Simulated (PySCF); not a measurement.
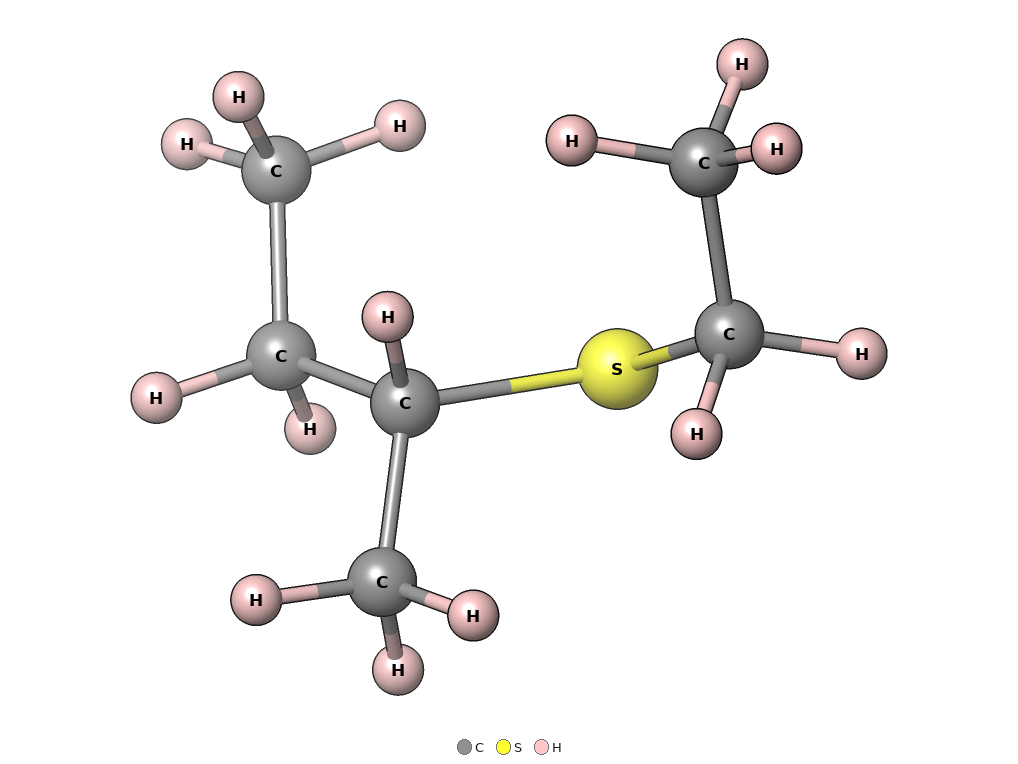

Depth is shown by fading: the farther an atom, the more it takes the colour of the background. The computed structure is the end point of a PBE0-D3(BJ)/def2-SVP optimisation. No frequency run is at hand to confirm it as a minimum.

**Which symmetry elements does this geometry have?**

It has no symmetry element but the identity, so the point group is C1. The group has 1 operation. The geometry is chiral, and symmetry allows a dipole moment.

The PBE0-D3(BJ)/def2-SVP geometry optimisation behind this (21 atoms in its input) needed 80 s on one thread (processor not recorded).
